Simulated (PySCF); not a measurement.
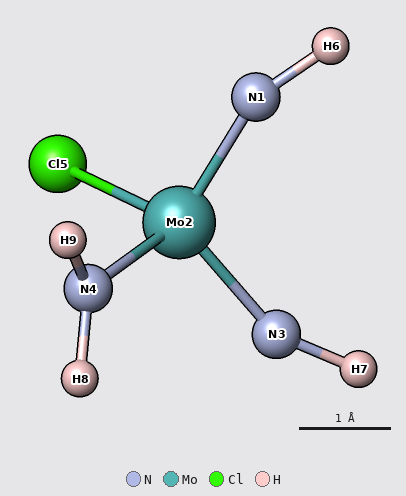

Figure 1. The input geometry (ball-and-stick view, seen at a tilt; atoms are numbered from 1 in the order of the input). Sticks mark near contacts. Bond lengths as drawn: Cl–Mo 2.29 Å, H–N 1.01 Å and Mo–N 1.72 to 1.93 Å.

Energy and gradient calculation, with input and output: MoN3H4Cl

- system: MoN3H4Cl, SMILES [NH]=[Mo](=[NH])([NH2])[Cl]
- method: HF/def2-SVP, RHF, core potentials def2-svp (PySCF 2.14.0)

The geometry comes from this level: PBE0-D4/def2-TZVP. Figures and captions count atoms from 1; the log counts them from 0 in places.

**What the program printed**
```
PySCF version 2.14.0

[INPUT] num. atoms = 9
[INPUT] num. electrons = 56
[INPUT] charge = 0
[INPUT] spin (= nelec alpha-beta = 2S) = 0
[INPUT] symmetry False subgroup None
[INPUT] Mole.unit = angstrom
[INPUT] Symbol           X                Y                Z      unit          X                Y                Z       unit  Magmom
[INPUT]  1 N     -0.657500000000   1.575900000000   0.211600000000 AA   -1.242494926902   2.978019399702   0.399866047958 Bohr   0.0
[INPUT]  2 Mo     0.027700000000   0.133200000000  -0.434200000000 AA    0.052345413650   0.251711519792  -0.820519083286 Bohr   0.0
[INPUT]  3 N      1.729300000000   0.051000000000  -0.177600000000 AA    3.267903387210   0.096376032353  -0.335615359723 Bohr   0.0
[INPUT]  4 N     -0.764500000000  -1.347800000000   0.510000000000 AA   -1.444695622230  -2.546972870689   0.963760323528 Bohr   0.0
[INPUT]  5 Cl    -0.380700000000   0.069600000000  -2.689600000000 AA   -0.719418735622   0.131524938270  -5.082607384630 Bohr   0.0
[INPUT]  6 H     -0.621300000000   2.490700000000   0.640600000000 AA   -1.174086841192   4.706740858454   1.210558555396 Bohr   0.0
[INPUT]  7 H      2.627300000000   0.415000000000   0.110900000000 AA    4.964877447070   0.784236341695   0.209570627214 Bohr   0.0
[INPUT]  8 H     -0.239900000000  -2.161900000000   0.792100000000 AA   -0.453345297283  -4.085398908697   1.496852063268 Bohr   0.0
[INPUT]  9 H     -1.632000000000  -1.272000000000   1.019000000000 AA   -3.084033035290  -2.403731630447   1.925630920932 Bohr   0.0

nuclear repulsion = 268.949486301698
number of shells = 49
number of NR pGTOs = 193
number of NR cGTOs = 111
basis = def2-svp
ecp = {'Mo': 'def2-svp'}

******** <class 'pyscf.scf.hf.RHF'> ********
method = RHF
initial guess = minao
damping factor = 0
level_shift factor = 0
DIIS = <class 'pyscf.scf.diis.CDIIS'>
diis_start_cycle = 1
diis_space = 8
diis_damp = 0
SCF conv_tol = 1e-10
SCF conv_tol_grad = None
SCF max_cycles = 50
direct_scf = True
direct_scf_tol = 1e-13
Set gradient conv threshold to 1e-05
Initial guess from minao.
init E= -684.133952873439
  HOMO = -0.490634620089114  LUMO = -0.242483756878609  gap/eV = 6.75253
cycle= 1 E= -692.343901644579  delta_E= -8.21  |g|= 0.722  |ddm|=  3.7
  HOMO = -0.350560339657097  LUMO = 0.0839558632324945  gap/eV = 11.82379
cycle= 2 E= -692.42327097376  delta_E= -0.0794  |g|= 0.238  |ddm|=  0.9
  HOMO = -0.392664672435184  LUMO = 0.080255472284058  gap/eV = 12.86881
cycle= 3 E= -692.430539215133  delta_E= -0.00727  |g|= 0.197  |ddm|= 0.293
  HOMO = -0.394913543145078  LUMO = 0.0618286135476619  gap/eV = 12.42859
cycle= 4 E= -692.438484748381  delta_E= -0.00795  |g|= 0.0422  |ddm|= 0.205
  HOMO = -0.388278183007711  LUMO = 0.0744794191633882  gap/eV = 12.59228
cycle= 5 E= -692.439134561517  delta_E= -0.00065  |g|= 0.0114  |ddm|= 0.0488
  HOMO = -0.389739095987945  LUMO = 0.0733821850671466  gap/eV = 12.60217
cycle= 6 E= -692.439223042142  delta_E= -8.85e-05  |g|= 0.00451  |ddm|= 0.0285
  HOMO = -0.389427645795408  LUMO = 0.0742793461938608  gap/eV = 12.61811
cycle= 7 E= -692.439239846362  delta_E= -1.68e-05  |g|= 0.00231  |ddm|= 0.00811
  HOMO = -0.389383825457364  LUMO = 0.074738843263475  gap/eV = 12.62942
cycle= 8 E= -692.439247895582  delta_E= -8.05e-06  |g|= 0.000918  |ddm|= 0.00761
  HOMO = -0.389359062119478  LUMO = 0.0748112269699336  gap/eV = 12.63072
cycle= 9 E= -692.439249548713  delta_E= -1.65e-06  |g|= 0.000526  |ddm|= 0.00328
  HOMO = -0.389328484962924  LUMO = 0.0748573037253543  gap/eV = 12.63114
cycle= 10 E= -692.43925012436  delta_E= -5.76e-07  |g|= 0.000255  |ddm|= 0.00224
  HOMO = -0.389298217048133  LUMO = 0.074856052982061  gap/eV = 12.63028
cycle= 11 E= -692.439250250776  delta_E= -1.26e-07  |g|= 0.000107  |ddm|= 0.00124
  HOMO = -0.389294806154243  LUMO = 0.0748590068960497  gap/eV = 12.63027
cycle= 12 E= -692.439250262166  delta_E= -1.14e-08  |g|= 4.05e-05  |ddm|= 0.000331
  HOMO = -0.389287727387711  LUMO = 0.0748576738192496  gap/eV = 12.63004
cycle= 13 E= -692.439250264298  delta_E= -2.13e-09  |g|= 2.33e-05  |ddm|= 0.000138
  HOMO = -0.389286843559172  LUMO = 0.0748600281097632  gap/eV = 12.63008
cycle= 14 E= -692.439250264671  delta_E= -3.73e-10  |g|= 1.15e-05  |ddm|= 5.28e-05
  HOMO = -0.389287091074318  LUMO = 0.0748584724803799  gap/eV = 12.63004
cycle= 15 E= -692.439250264799  delta_E= -1.28e-10  |g|= 5.55e-06  |ddm|= 2.72e-05
  HOMO = -0.389286734855637  LUMO = 0.0748590668409596  gap/eV = 12.63005
cycle= 16 E= -692.439250264842  delta_E= -4.25e-11  |g|= 3.45e-06  |ddm|= 1.61e-05
  HOMO = -0.389287159501629  LUMO = 0.0748587536998803  gap/eV = 12.63005
```

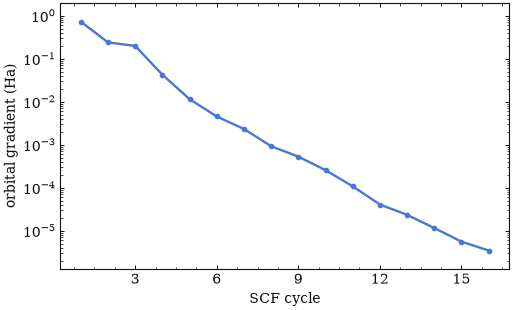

Figure 2. Convergence of the self-consistent field: orbital gradient against the SCF cycle. The residual falls at every step.

```
Extra cycle  E= -692.439250264852  delta_E= -1.05e-11  |g|= 2.85e-06  |ddm|= 6.4e-06
converged SCF energy = -692.439250264852
total energy: -692.43925026 hartree

******** <class 'pyscf.grad.rhf.Gradients'> for <class 'pyscf.scf.hf.RHF'> ********
unit = Eh/Bohr
--------------- RHF gradients ---------------
         x                y                z
0 N    -0.0144347091     0.0203388596     0.0093544502
1 Mo    -0.0203978529    -0.0233815382    -0.0331388056
2 N     0.0259905042    -0.0054364760     0.0027905328
3 N     0.0005087973     0.0013561799    -0.0018718973
4 Cl     0.0029130375     0.0009089342     0.0142969781
5 H     0.0007362649     0.0056804853     0.0028482482
6 H     0.0053870929     0.0026735922     0.0020763509
7 H     0.0034925374    -0.0035552849     0.0012120859
8 H    -0.0041956722     0.0014152481     0.0024320567
----------------------------------------------
**** SCF Summaries ****
Total Energy =                        -692.439250264852262
Nuclear Repulsion Energy =             268.949486301697505
One-electron Energy =                -1511.274098955981799
Two-electron Energy =                  549.885362389431975
Two-electron Coulomb Energy =          605.615091606099440
DFT Exchange-Correlation Energy =      -55.729729216667465
HOMO-LUMO gap [eV] =                    12.630053613731684
**** MO energy ****
MO #1   energy= -104.761151071573  occ= 2
MO #2   energy= -15.5839964799534  occ= 2
MO #3   energy= -15.5839834628414  occ= 2
MO #4   energy= -15.5689663737763  occ= 2
MO #5   energy= -10.5248515062563  occ= 2
MO #6   energy= -7.99918718196878  occ= 2
MO #7   energy= -7.99702880290717  occ= 2
MO #8   energy= -7.99685333036731  occ= 2
MO #9   energy= -3.18660317786331  occ= 2
MO #10  energy= -2.03630679459662  occ= 2
MO #11  energy= -2.02244211448883  occ= 2
MO #12  energy= -2.01125045834658  occ= 2
MO #13  energy= -1.11687209646689  occ= 2
MO #14  energy= -1.06283127628274  occ= 2
MO #15  energy= -1.04951657368184  occ= 2
MO #16  energy= -1.043434605643    occ= 2
MO #17  energy= -0.681236822227524 occ= 2
MO #18  energy= -0.66744308479258  occ= 2
MO #19  energy= -0.649170518325711 occ= 2
MO #20  energy= -0.592982840995226 occ= 2
MO #21  energy= -0.511614073075885 occ= 2
MO #22  energy= -0.502787740777263 occ= 2
MO #23  energy= -0.496482298752361 occ= 2
MO #24  energy= -0.442247551688372 occ= 2
MO #25  energy= -0.442151197892454 occ= 2
MO #26  energy= -0.428292811249774 occ= 2
MO #27  energy= -0.402716736814696 occ= 2
MO #28  energy= -0.389287159501629 occ= 2
MO #29  energy= 0.0748587536998803 occ= 0
MO #30  energy= 0.0852890849505644 occ= 0
MO #31  energy= 0.0889017652945076 occ= 0
MO #32  energy= 0.102681654466516  occ= 0
MO #33  energy= 0.121254663483669  occ= 0
MO #34  energy= 0.136676149336099  occ= 0
MO #35  energy= 0.139003445933471  occ= 0
MO #36  energy= 0.139824148518442  occ= 0
MO #37  energy= 0.151176224570756  occ= 0
MO #38  energy= 0.242153460055811  occ= 0
MO #39  energy= 0.260896590687497  occ= 0
MO #40  energy= 0.29390839113524   occ= 0
MO #41  energy= 0.294408929786727  occ= 0
MO #42  energy= 0.367244384096608  occ= 0
MO #43  energy= 0.417547585345453  occ= 0
MO #44  energy= 0.444416287715265  occ= 0
MO #45  energy= 0.477730722374324  occ= 0
MO #46  energy= 0.506283877949241  occ= 0
MO #47  energy= 0.521791542660626  occ= 0
MO #48  energy= 0.5639708878858    occ= 0
MO #49  energy= 0.589196850500211  occ= 0
MO #50  energy= 0.643439987859296  occ= 0
MO #51  energy= 0.83675322868659   occ= 0
MO #52  energy= 0.879456771103328  occ= 0
MO #53  energy= 0.883495535632304  occ= 0
MO #54  energy= 0.912170729812494  occ= 0
MO #55  energy= 0.93031135027062   occ= 0
MO #56  energy= 1.01636053595793   occ= 0
MO #57  energy= 1.03393115862563   occ= 0
MO #58  energy= 1.04558187087242   occ= 0
MO #59  energy= 1.05614082587213   occ= 0
MO #60  energy= 1.05634544820258   occ= 0
MO #61  energy= 1.07311338730923   occ= 0
MO #62  energy= 1.08700479201693   occ= 0
MO #63  energy= 1.1026806413711    occ= 0
MO #64  energy= 1.13502907670407   occ= 0
MO #65  energy= 1.13764332411767   occ= 0
MO #66  energy= 1.15120623861507   occ= 0
MO #67  energy= 1.15922546162329   occ= 0
MO #68  energy= 1.22210835555047   occ= 0
MO #69  energy= 1.23090350755614   occ= 0
MO #70  energy= 1.27550700465168   occ= 0
MO #71  energy= 1.27782592417417   occ= 0
MO #72  energy= 1.32023345047444   occ= 0
MO #73  energy= 1.39685409251264   occ= 0
MO #74  energy= 1.43010960477644   occ= 0
MO #75  energy= 1.47931619251526   occ= 0
MO #76  energy= 1.52681851779597   occ= 0
MO #77  energy= 1.52980601084374   occ= 0
MO #78  energy= 1.61381697151003   occ= 0
MO #79  energy= 1.62580080095288   occ= 0
MO #80  energy= 1.67891661727558   occ= 0
MO #81  energy= 1.73955665759151   occ= 0
MO #82  energy= 1.82420085180408   occ= 0
MO #83  energy= 1.83612636596496   occ= 0
MO #84  energy= 1.84364198878866   occ= 0
MO #85  energy= 1.89402858212483   occ= 0
MO #86  energy= 1.93695513527772   occ= 0
MO #87  energy= 1.9466682287843    occ= 0
MO #88  energy= 1.96114210030865   occ= 0
MO #89  energy= 2.02993289519371   occ= 0
MO #90  energy= 2.03815331986204   occ= 0
MO #91  energy= 2.18691973994911   occ= 0
MO #92  energy= 2.43342205269535   occ= 0
MO #93  energy= 2.46878248818201   occ= 0
MO #94  energy= 2.48783788392982   occ= 0
MO #95  energy= 2.51838685211815   occ= 0
MO #96  energy= 2.52981356404169   occ= 0
MO #97  energy= 2.55080708428408   occ= 0
MO #98  energy= 2.57087056724411   occ= 0
MO #99  energy= 2.66631729775496   occ= 0
MO #100 energy= 2.83889354344152   occ= 0
MO #101 energy= 2.9262377415768    occ= 0
MO #102 energy= 2.95317414347763   occ= 0
MO #103 energy= 2.95553137133282   occ= 0
MO #104 energy= 2.98098913863669   occ= 0
MO #105 energy= 3.03489533379794   occ= 0
MO #106 energy= 3.18135823843743   occ= 0
MO #107 energy= 3.48063843865993   occ= 0
MO #108 energy= 3.64292623847624   occ= 0
MO #109 energy= 3.72395016962852   occ= 0
MO #110 energy= 3.78735138334766   occ= 0
MO #111 energy= 39.697591596618    occ= 0
 ** Mulliken pop on meta-lowdin orthogonal AOs  **
 ** Mulliken pop  **
pop of  0 N 1s            1.99996
pop of  0 N 2s            1.54835
pop of  0 N 3s            0.01722
pop of  0 N 2px           1.55450
pop of  0 N 2py           1.31785
pop of  0 N 2pz           1.48446
pop of  0 N 3px           0.03128
pop of  0 N 3py           0.02939
pop of  0 N 3pz           0.04964
pop of  0 N 3dxy          0.00152
pop of  0 N 3dyz          0.00254
pop of  0 N 3dz^2         0.00113
pop of  0 N 3dxz          0.00131
pop of  0 N 3dx2-y2       0.00269
pop of  1 Mo 4s           1.83950
pop of  1 Mo 5s           0.35868
pop of  1 Mo 6s           0.10029
pop of  1 Mo 7s           0.00349
pop of  1 Mo 8s           0.08951
pop of  1 Mo 4px          1.99321
pop of  1 Mo 4py          1.87254
pop of  1 Mo 4pz          1.87604
pop of  1 Mo 5px          0.01060
pop of  1 Mo 5py          0.04516
pop of  1 Mo 5pz          0.04738
pop of  1 Mo 6px          0.00793
pop of  1 Mo 6py          0.03908
pop of  1 Mo 6pz          0.03562
pop of  1 Mo 4dxy         0.48026
pop of  1 Mo 4dyz         0.41763
pop of  1 Mo 4dz^2        0.46389
pop of  1 Mo 4dxz         0.58528
pop of  1 Mo 4dx2-y2      0.77221
pop of  1 Mo 5dxy         0.06837
pop of  1 Mo 5dyz         0.06200
pop of  1 Mo 5dz^2        0.07493
pop of  1 Mo 5dxz         0.05441
pop of  1 Mo 5dx2-y2      0.00642
pop of  1 Mo 4f-3         0.00500
pop of  1 Mo 4f-2         0.00256
pop of  1 Mo 4f-1         0.00400
pop of  1 Mo 4f+0         0.00305
pop of  1 Mo 4f+1         0.00258
pop of  1 Mo 4f+2         0.00297
pop of  1 Mo 4f+3         0.00299
pop of  2 N 1s            1.99996
pop of  2 N 2s            1.58382
pop of  2 N 3s            0.01698
pop of  2 N 2px           1.24720
pop of  2 N 2py           1.47380
pop of  2 N 2pz           1.53661
pop of  2 N 3px           0.02144
pop of  2 N 3py           0.01456
pop of  2 N 3pz           0.05360
pop of  2 N 3dxy          0.00219
pop of  2 N 3dyz          0.00060
pop of  2 N 3dz^2         0.00098
pop of  2 N 3dxz          0.00300
pop of  2 N 3dx2-y2       0.00155
pop of  3 N 1s            1.99996
pop of  3 N 2s            1.40804
pop of  3 N 3s            0.01543
pop of  3 N 2px           1.35304
pop of  3 N 2py           1.42026
pop of  3 N 2pz           1.67010
pop of  3 N 3px           0.01932
pop of  3 N 3py           0.02463
pop of  3 N 3pz           0.03706
pop of  3 N 3dxy          0.00184
pop of  3 N 3dyz          0.00135
pop of  3 N 3dz^2         0.00069
pop of  3 N 3dxz          0.00185
pop of  3 N 3dx2-y2       0.00127
pop of  4 Cl 1s           2.00000
pop of  4 Cl 2s           1.99998
pop of  4 Cl 3s           1.93933
pop of  4 Cl 4s           0.00758
pop of  4 Cl 2px          2.00000
pop of  4 Cl 2py          2.00000
pop of  4 Cl 2pz          1.99999
pop of  4 Cl 3px          1.96161
pop of  4 Cl 3py          1.96186
pop of  4 Cl 3pz          1.76882
pop of  4 Cl 4px          0.00531
pop of  4 Cl 4py          0.00509
pop of  4 Cl 4pz          0.00336
pop of  4 Cl 3dxy         0.00019
pop of  4 Cl 3dyz         0.00564
pop of  4 Cl 3dz^2        0.00807
pop of  4 Cl 3dxz         0.00588
pop of  4 Cl 3dx2-y2      0.00053
pop of  5 H 1s            0.73053
pop of  5 H 2s            0.01707
pop of  5 H 2px           0.00104
pop of  5 H 2py           0.00216
pop of  5 H 2pz           0.00064
pop of  6 H 1s            0.72746
pop of  6 H 2s            0.01705
pop of  6 H 2px           0.00206
pop of  6 H 2py           0.00144
pop of  6 H 2pz           0.00042
pop of  7 H 1s            0.75281
pop of  7 H 2s            0.01489
pop of  7 H 2px           0.00128
pop of  7 H 2py           0.00174
pop of  7 H 2pz           0.00106
pop of  8 H 1s            0.75569
pop of  8 H 2s            0.01494
pop of  8 H 2px           0.00182
pop of  8 H 2py           0.00084
pop of  8 H 2pz           0.00133
 ** Mulliken atomic charges  **
charge of    0N =     -1.04181
charge of    1Mo =      2.67240
charge of    2N =     -0.95627
charge of    3N =     -0.95482
charge of    4Cl =     -0.67322
charge of    5H =      0.24856
charge of    6H =      0.25157
charge of    7H =      0.22821
charge of    8H =      0.22539
Dipole moment(X, Y, Z, Debye):  0.73989,  0.18157,  3.82582
```

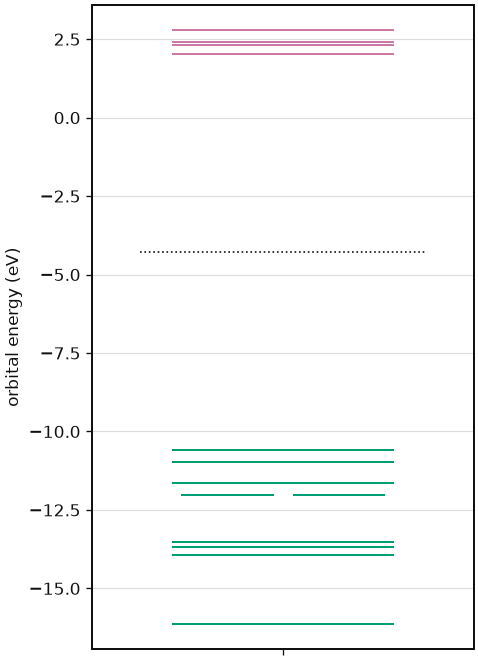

Figure 3. Orbital energies near the frontier; the dotted line parts filled from empty levels, and levels within 0.02 eV of each other stand side by side. Highest filled −10.59 eV, lowest empty 2.04 eV, 12.63 eV apart.

The run was set up as follows.

**Input (job.py)**
```python
# [NH]=[Mo](=[NH])([NH2])[Cl]
from pyscf import gto

molecule = gto.M(
    atom='start.xyz',
    basis='def2-svp',
    ecp={'Mo': 'def2-svp'},
    max_memory=1860,
    verbose=4,
)

hf = molecule.RHF()
hf.conv_tol = 1e-10
hf.kernel()
if not hf.converged:
    hf = hf.newton().run(hf.mo_coeff, hf.mo_occ)

energy = hf.e_tot
print(f'total energy: {energy:.8f} hartree')
grad = hf.nuc_grad_method().kernel()
hf.analyze()
```

**File start.xyz**
```
9

N     -0.657500     1.575900     0.211600
Mo     0.027700     0.133200    -0.434200
N      1.729300     0.051000    -0.177600
N     -0.764500    -1.347800     0.510000
Cl    -0.380700     0.069600    -2.689600
H     -0.621300     2.490700     0.640600
H      2.627300     0.415000     0.110900
H     -0.239900    -2.161900     0.792100
H     -1.632000    -1.272000     1.019000
```

Command:
```bash
OMP_NUM_THREADS=1 python job.py
```

**Key numbers**

| quantity | value |
| --- | --- |
| outcome | converged |
| total energy | −692.439250 hartree |
| basis functions | 111 |
| largest force | 2.334 eV/Å |
| HOMO | −10.59 eV |
| LUMO | 2.04 eV |
| dipole moment | 3.90 D |
| hardware | 1 thread of Intel Xeon @ 2.50GHz (Skylake/Cascade Lake), 189 GiB of memory available, shared host |
| wall time | 37 s |
| peak memory | 0.27 GiB |
